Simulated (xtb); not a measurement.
## Run report: PH₃, frequency calculation

PH₃, SMILES P, computed with GFN2-xTB (xtb 6.7.1 later snapshot).

The geometry was optimised with GFN2-xTB.

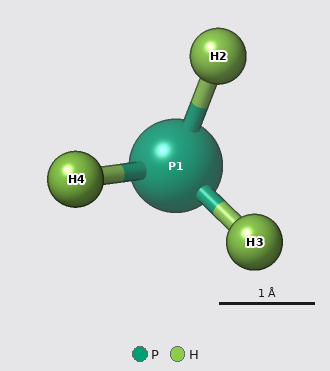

Figure 1. The structure (ball-and-stick view, seen on its broad side; atoms are numbered from 1 in the order of the input). Bond lengths as drawn: H–P 1.39 Å.

The input (struc.xyz):
```
4

P      0.34338500    -0.32403900    -0.33026800
H      0.60943800    -0.03055200     0.99873500
H     -0.97798100    -0.64072100    -0.05300800
H      0.02525800     0.99531200    -0.61536000
```

File input.inp:
```
$chrg 0
$spin 0
$end
```

Hardware: 1 thread of Arm Neoverse N1, 98 GiB of memory available, shared host.

Run as:
```bash
xtb struc.xyz --ptb --raman --hess --input input.inp | tee out.txt
```

Log:
```
* xtb version 6.7.1
   ID    Z sym.   atoms
    1   15 P      1
    2    1 H      2-4

           -------------------------------------------------
          |                Calculation Setup                |
           -------------------------------------------------

          program call               : xtb struc.xyz --ptb --raman --hess --input input.inp
          coordinate file            : struc.xyz
          omp threads                :                     1

           -------------------------------------------------
          |                 G F N 2 - x T B                 |
           -------------------------------------------------

      * Hamiltonian:
        H0-scaling (s, p, d)           1.850000    2.230000    2.230000
        zeta-weighting                 0.500000
      * Dispersion:
        s8                             2.700000
        a1                             0.520000
        a2                             5.000000
        s9                             5.000000
      * Repulsion:
        kExp                           1.500000    1.000000
        rExp                           1.000000
      * Coulomb:
        alpha                          2.000000
        third order                    shell-resolved
        anisotropic                    true
        a3                             3.000000
        a5                             4.000000
        cn-shift                       1.200000
        cn-exp                         4.000000
        max-rad                        5.000000

          ...................................................
          :                      SETUP                      :
          :.................................................:
          :  # basis functions                  13          :
          :  # atomic orbitals                  12          :
          :  # shells                            6          :
          :  # electrons                         8          :
          :  max. iterations                   250          :
          :  Hamiltonian                  GFN2-xTB          :
          :  restarted?                      false          :
          :  GBSA solvation                  false          :
          :  PC potential                    false          :
          :  electronic temp.          300.0000000     K    :
          :  accuracy                    1.0000000          :
          :  -> integral cutoff          0.2500000E+02      :
          :  -> integral neglect         0.1000000E-07      :
          :  -> SCF convergence          0.1000000E-05 Eh   :
          :  -> wf. convergence          0.1000000E-03 e    :
          :  Broyden damping             0.4000000          :
          :  net charge                          0          :
          :  unpaired electrons                  0          :
          ...................................................

 iter      E             dE          RMSdq      gap      omega  full diag
   1     -4.0579201 -0.405792E+01  0.386E+00    5.97       0.0  T
   2     -4.0582214 -0.301283E-03  0.236E+00    5.95       1.0  T
   3     -4.0582685 -0.470451E-04  0.226E-01    5.96       1.0  T
   4     -4.0582807 -0.122395E-04  0.580E-02    5.96       1.0  T
   5     -4.0582810 -0.276356E-06  0.198E-02    5.96       2.5  T
   6     -4.0582810 -0.427200E-07  0.592E-03    5.96       8.5  T
   7     -4.0582810 -0.114098E-07  0.149E-03    5.96      33.6  T
   8     -4.0582810 -0.651355E-09  0.598E-04    5.96      83.6  T
   9     -4.0582810 -0.141314E-09  0.998E-06    5.96    5011.7  T

   *** convergence criteria satisfied after 9 iterations ***

         #    Occupation            Energy/Eh            Energy/eV
      -------------------------------------------------------------
         1        2.0000           -0.6608116             -17.9816
         2        2.0000           -0.4686346             -12.7522
         3        2.0000           -0.4686164             -12.7517
         4        2.0000           -0.4203422             -11.4381 (HOMO)
         5                         -0.2012765              -5.4770 (LUMO)
         6                         -0.2012587              -5.4765
         7                         -0.0376938              -1.0257
         8                         -0.0376928              -1.0257
         9                         -0.0357973              -0.9741
       ...                                ...                  ...
        12                          0.9185868              24.9960
      -------------------------------------------------------------
                  HL-Gap            0.2190657 Eh            5.9611 eV
             Fermi-level           -0.3108093 Eh           -8.4576 eV

 SCC (total)                   0 d,  0 h,  0 min,  0.002 sec
 SCC setup                      ...        0 min,  0.000 sec (  4.609%)
 Dispersion                     ...        0 min,  0.000 sec (  1.038%)
 classical contributions        ...        0 min,  0.000 sec (  1.016%)
 integral evaluation            ...        0 min,  0.000 sec ( 14.367%)
 iterations                     ...        0 min,  0.001 sec ( 61.478%)
 molecular gradient             ...        0 min,  0.000 sec ( 11.816%)
 printout                       ...        0 min,  0.000 sec (  4.921%)

         :::::::::::::::::::::::::::::::::::::::::::::::::::::
         ::                     SUMMARY                     ::
         :::::::::::::::::::::::::::::::::::::::::::::::::::::
         :: total energy              -4.028871941508 Eh    ::
         :: gradient norm              0.000021958681 Eh/a0 ::
         :: HOMO-LUMO gap              5.961080565259 eV    ::
         ::.................................................::
         :: SCC energy                -4.058281017681 Eh    ::
         :: -> isotropic ES            0.000333391875 Eh    ::
         :: -> anisotropic ES          0.000546567469 Eh    ::
         :: -> anisotropic XC          0.001956144971 Eh    ::
         :: -> dispersion             -0.000764664025 Eh    ::
         :: repulsion energy           0.029409076173 Eh    ::
         :: add. restraining           0.000000000000 Eh    ::
         :: total charge              -0.000000000000 e     ::
         :::::::::::::::::::::::::::::::::::::::::::::::::::::

           -------------------------------------------------
          |                Numerical Hessian                |
           -------------------------------------------------
step length          :   0.00500
SCC accuracy         :   0.30000
Hessian scale factor :   1.00000
frozen atoms in %    :   0.00000    0
RMS gradient         :   0.00002
estimated CPU  time      0.00 min
Hessian matrix computed using GFN2-xTB.

           -------------------------------------------------
          |                      P T B                      |
           -------------------------------------------------

                              @@@ @

Calculating vibrational intensities using PTB ...
estimated CPU  time      0.00 min
... done.

writing file <hessian>, containing the non-mass-weighted Hessian matrix in atomic units (Eₕ/Bohr²).

 projected vibrational frequencies (cm⁻¹)
eigval :       -0.00    -0.00    -0.00    -0.00    -0.00    -0.00
eigval :     1131.95  1151.22  1151.34  2283.26  2392.03  2392.06
           -------------------------------------------------
          |                Property Printout                |
           -------------------------------------------------

    * Orbital Energies and Occupations

         #    Occupation            Energy/Eh            Energy/eV
      -------------------------------------------------------------
         1        2.0000           -0.6608116             -17.9816
         2        2.0000           -0.4686346             -12.7522
         3        2.0000           -0.4686164             -12.7517
         4        2.0000           -0.4203422             -11.4381 (HOMO)
         5                         -0.2012765              -5.4770 (LUMO)
         6                         -0.2012587              -5.4765
         7                         -0.0376938              -1.0257
         8                         -0.0376928              -1.0257
         9                         -0.0357973              -0.9741
        10                          0.2404864               6.5440
        11                          0.9185490              24.9950
        12                          0.9185868              24.9960
      -------------------------------------------------------------
                  HL-Gap            0.2190657 Eh            5.9611 eV
             Fermi-level           -0.3108093 Eh           -8.4576 eV

     #   Z          covCN         q      C6AA      α(0)
     1  15          2.931    -0.142   166.776    23.203
     2   1          0.977     0.047     2.345     2.393
     3   1          0.977     0.047     2.345     2.393
     4   1          0.977     0.047     2.345     2.393

 Mol. C6AA /au·bohr⁶  :        305.628163
 Mol. C8AA /au·bohr⁸  :      12541.598486
 Mol. α(0) /au        :         30.381287

Wiberg/Mayer (AO) data.
largest (>0.10) Wiberg bond orders for each atom

 ---------------------------------------------------------------------------
     #   Z sym  total        # sym  WBO       # sym  WBO       # sym  WBO
 ---------------------------------------------------------------------------
     1  15      2.966 --     2      0.989     3      0.989     4      0.989
     2   1      0.998 --     1      0.989
     3   1      0.998 --     1      0.989
     4   1      0.998 --     1      0.989
 ---------------------------------------------------------------------------

Topologies differ in total number of bonds
Writing topology from bond orders to xtbtopo.mol

molecular dipole:
                 x           y           z       tot (Debye)
 q only:       -0.123       0.116       0.119
   full:       -0.296       0.279       0.285       1.262
molecular quadrupole (traceless):
                xx          xy          yy          xz          yz          zz
 q only:       -0.016       0.246       0.013       0.251      -0.237       0.004
  q+dip:       -0.032       0.492       0.025       0.501      -0.474       0.007
   full:       -0.058       0.886       0.045       0.903      -0.853       0.013

           -------------------------------------------------
          |               Frequency Printout                |
Refinement of some symmetry elements was terminated before convergence was reached.
Some symmetry elements may remain unidentified.
Molecule has the following symmetry elements: (C3) 3*(sigma)
It seems to be the C3v point group
           -------------------------------------------------
 projected vibrational frequencies (cm⁻¹)
eigval :       -0.00    -0.00    -0.00    -0.00    -0.00    -0.00
eigval :     1131.95  1151.22  1151.34  2283.26  2392.03  2392.06
 reduced masses (amu)
    1:      1.04    2:      1.04    3:      1.39    4:     11.53    5:      2.99    6:      5.39
    7:      1.07    8:      1.02    9:      1.02   10:      1.03   11:      1.04   12:      1.04
 IR intensities (km·mol⁻¹)
    1:      5.30    2:      5.38    3:      4.77    4:      0.36    5:      0.87    6:      0.35
    7:     38.98    8:     25.70    9:     25.79   10:     81.20   11:     61.71   12:     61.77
 Raman intensities (Ä⁴*amu⁻¹)
    1:      0.03    2:      0.03    3:      0.02    4:      0.00    5:      0.00    6:      0.00
    7:     25.48    8:     20.88    9:     20.89   10:    151.29   11:    117.89   12:    117.88
 output can be read by thermo (or use thermo option).
 writing <g98.out> molden fake output.
 recommended (thermochemical) frequency scaling factor: 1.0
           -------------------------------------------------
          |             Thermodynamic Functions             |
           -------------------------------------------------

c3v symmetry found (for desy threshold:  0.10E+00) used in thermo

          ...................................................
          :                      SETUP                      :
          :.................................................:
          :  # frequencies                           6      :
          :  # imaginary freq.                       0      :
          :  linear?                             false      :
          :  only rotor calc.                    false      :
          :  symmetry                              c3v      :
          :  rotational number                       3      :
          :  scaling factor                  1.0000000      :
          :  rotor cutoff                   50.0000000 cm⁻¹ :
          :  imag. cutoff                  -20.0000000 cm⁻¹ :
          :.................................................:

    mode    ω/cm⁻¹     T·S(HO)/kcal·mol⁻¹    T·S(FR)/kcal·mol⁻¹   T·S(vib)
   ------------------------------------------------------------------------
   ------------------------------------------------------------------------

   temp. (K)  partition function   enthalpy   heat capacity  entropy
                                   cal/mol     cal/K/mol   cal/K/mol   J/K/mol
 298.15  VIB   1.01                   39.576      0.741      0.157
         ROT   186.                  888.727      2.981     13.367
         INT   188.                  928.303      3.722     13.524
         TR   0.606E+25             1481.212      4.968     36.502
         TOT                        2409.5159     8.6895    50.0257   209.3077

       T/K    H(0)-H(T)+PV         H(T)/Eh          T*S/Eh         G(T)/Eh
   ------------------------------------------------------------------------
    298.15    0.383981E-02    0.277648E-01    0.237688E-01    0.399598E-02
   ------------------------------------------------------------------------

         :::::::::::::::::::::::::::::::::::::::::::::::::::::
         ::                  THERMODYNAMIC                  ::
         :::::::::::::::::::::::::::::::::::::::::::::::::::::
         :: total free energy          -4.024875962920 Eh   ::
         ::.................................................::
         :: total energy               -4.028871941508 Eh   ::
         :: zero point energy           0.023925013454 Eh   ::
         :: G(RRHO) w/o ZPVE           -0.019929034866 Eh   ::
         :: G(RRHO) contrib.            0.003995978588 Eh   ::
         :::::::::::::::::::::::::::::::::::::::::::::::::::::

           -------------------------------------------------
          | TOTAL ENERGY               -4.028871941508 Eh   |
          | TOTAL ENTHALPY             -4.001107120125 Eh   |
          | TOTAL FREE ENERGY          -4.024875962920 Eh   |
          | GRADIENT NORM               0.000021984252 Eh/α |
          | HOMO-LUMO GAP               5.961080101060 eV   |
           -------------------------------------------------

------------------------------------------------------------------------
------------------------------------------------------------------------
 total:
 *  cpu-time:     0 d,  0 h,  0 min,  0.147 sec
 * ratio c/w:     0.993 speedup
 SCF:
 *  cpu-time:     0 d,  0 h,  0 min,  0.002 sec
 * ratio c/w:     0.988 speedup
 analytical hessian:
 *  cpu-time:     0 d,  0 h,  0 min,  0.135 sec
 * ratio c/w:     0.994 speedup
```

File vibspectrum:
```
$vibrational spectrum
#  mode     symmetry     wave number   IR intensity   Raman activity   Raman scatt. cross-section   selection rules
#                           (cm⁻¹)      (km*mol⁻¹)      (Å⁴*amu⁻¹)             (Å²*sr⁻¹)              IR     RAMAN
     1                      -0.00         0.00000         0.00000             0.00000E+00              -       -
     2                      -0.00         0.00000         0.00000             0.00000E+00              -       -
     3                      -0.00         0.00000         0.00000             0.00000E+00              -       -
     4                      -0.00         0.00000         0.00000             0.00000E+00              -       -
     5                      -0.00         0.00000         0.00000             0.00000E+00              -       -
     6                      -0.00         0.00000         0.00000             0.00000E+00              -       -
     7        a           1131.95        38.97579        25.47501             0.14809E-13             YES     YES
     8        a           1151.22        25.70174        20.88200             0.11881E-13             YES     YES
     9        a           1151.34        25.78808        20.89289             0.11886E-13             YES     YES
    10        a           2283.26        81.19553       151.29425             0.33482E-13             YES     YES
    11        a           2392.03        61.70536       117.88766             0.24277E-13             YES     YES
    12        a           2392.06        61.76703       117.87869             0.24274E-13             YES     YES
$end
```

Standard error:
```
normal termination of xtb
```

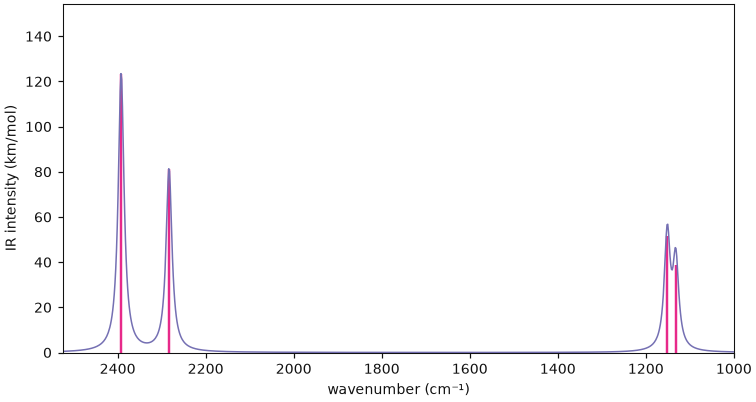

Figure 2. Harmonic infrared spectrum, unscaled: sticks (degenerate modes added up, dark ones marked on the axis) with a Lorentzian envelope of 16 cm⁻¹ full width, scaled to the tallest stick. 6 modes from 1132 to 2392 cm⁻¹, none imaginary. The strongest line is at 2392 cm⁻¹ (123 km/mol). All modes, in cm⁻¹ (km/mol): 1132 (39), 1151 (26), 1151 (26), 2283 (81), 2392 (62), 2392 (62).

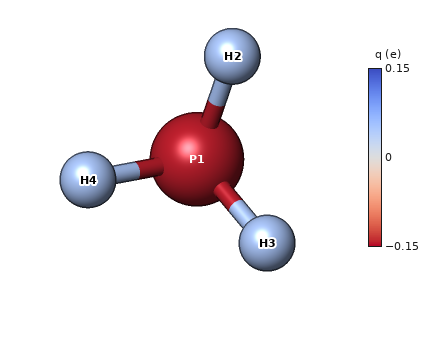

Figure 3. Mulliken charges, as the colour of each atom (ball-and-stick view, seen at a tilt; atoms are numbered from 1 in the order of the input). By element: P −0.14 and H +0.05 e.

Key numbers:

| quantity | value |
| --- | --- |
| outcome | converged |
| electrons treated | 8 |
| total energy | −4.028872 hartree |
| dispersion energy | −0.000765 hartree |
| basis functions | 13 |
| HOMO | −11.44 eV |
| LUMO | −5.48 eV |
| zero-point energy | 0.023925 hartree |
| dipole moment | 1.26 D |
| wavenumbers, lowest and highest | 1132 and 2392 cm⁻¹ |
| peak memory | 0.072 GiB |
